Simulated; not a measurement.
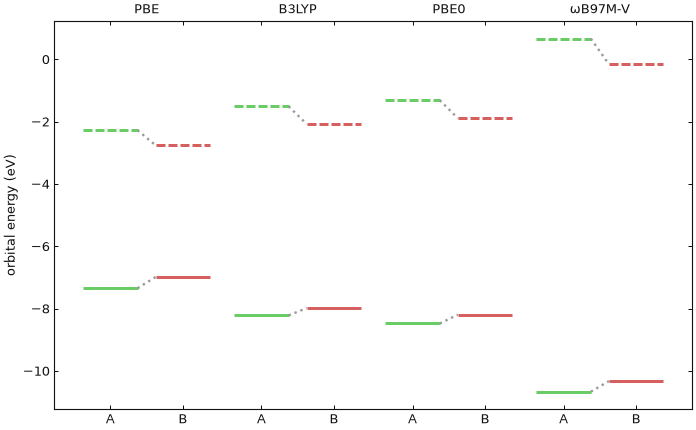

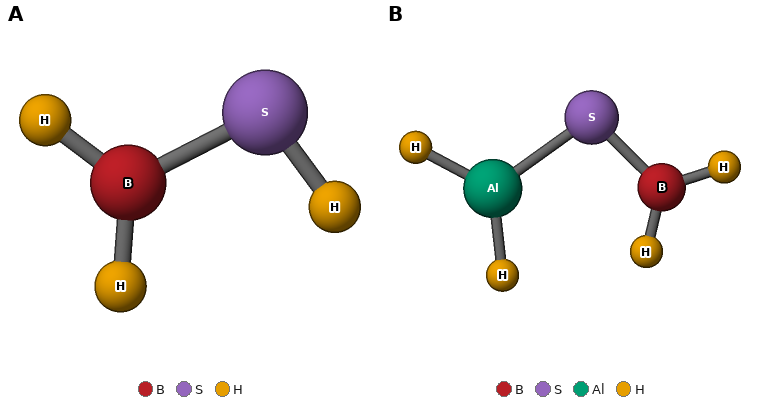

One change: A, BH₃S (SMILES BS), becomes B, AlBH₄S (SMILES B[S][AlH2]). H on S is replaced by AlH₂. HOMO (solid) and LUMO (dashed) computed in def2-TZVPP at PBE0-D4/def2-TZVP geometries, both minima by their frequencies, gas phase. Empty levels above zero depend strongly on the basis.

Question: What does the change do to HOMO and LUMO?

Answer: PBE: the HOMO rises by 0.36 eV, the LUMO falls by 0.49 eV, and the separation goes from 5.07 to 4.22 eV. B3LYP: the HOMO rises by 0.23 eV, the LUMO falls by 0.57 eV, and the separation goes from 6.71 to 5.90 eV. PBE0: the HOMO rises by 0.28 eV, the LUMO falls by 0.58 eV, and the separation goes from 7.17 to 6.30 eV. ωB97M-V: the HOMO rises by 0.34 eV, the LUMO falls by 0.82 eV, and the separation goes from 11.33 to 10.16 eV.

Question: Do the functionals agree on the effect?

Answer: They agree on the direction for both levels; the HOMO shift lies between 0.23 and 0.36 eV and the LUMO shift between −0.82 and −0.49 eV, while the separations themselves differ by up to 6.3 eV between functionals.
